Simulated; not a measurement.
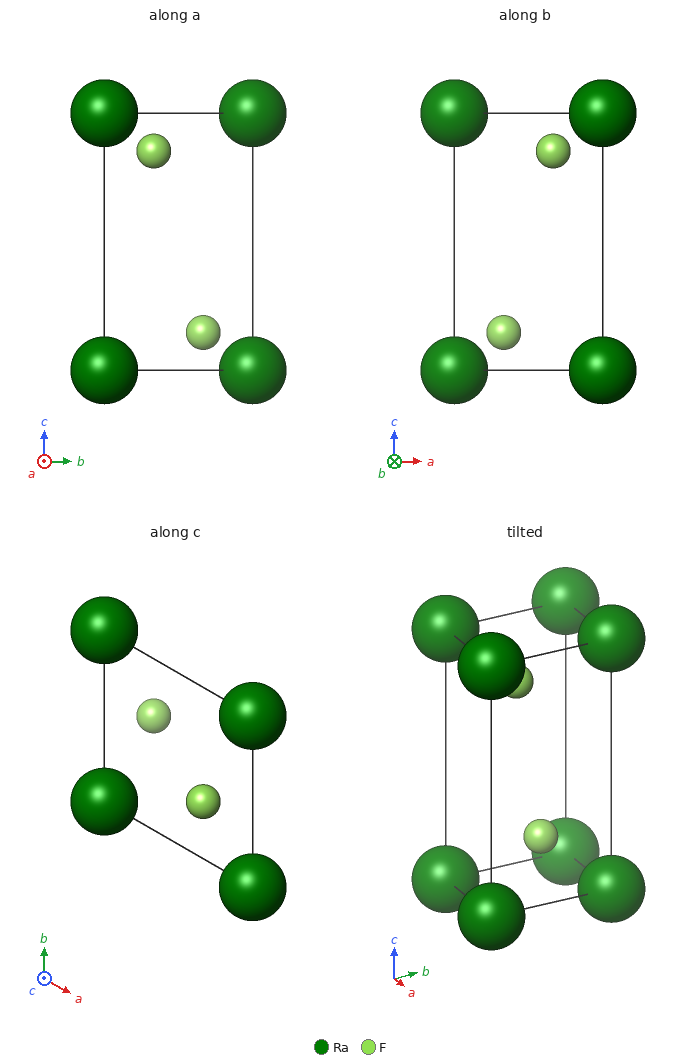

The figure gives a spheres-only picture of the atoms, viewed along the a axis, along the b axis, along the c axis and slightly off an axis. One conventional unit cell is outlined, and atoms on its boundary appear in each equivalent place.

Lattice parameters: a = 4.348 Å, b = 4.348 Å, c = 6.524 Å, α = 90.00°, β = 90.00°, γ = 120.00°. Put a along x and b in the xy plane.

Question: Express the structure as a POSCAR file, with free fractional coordinates to two decimals.

Answer:
```
Ra F
1.0
     4.348    0.000    0.000
    -2.174    3.765    0.000
     0.000    0.000    6.524
Ra F
1 2
Direct
  0.00 0.00 0.00
  0.3333 0.6667 0.15
  0.6667 0.3333 0.85
```

Its origin is a structure type filled with these elements by a generator (whether the compound takes this form wasn't checked). The geometry comes from a coarse first relaxation with DFT r2SCAN, scalar-relativistic, plane waves, PAW.

The r2SCAN fixed-volume relaxation behind this (3 atoms in its input) took 44 s (wall time) on 2 threads of Arm Neoverse V2, with a peak memory of 1 GiB. The host was shared, so the time is rough. The program was a development build.
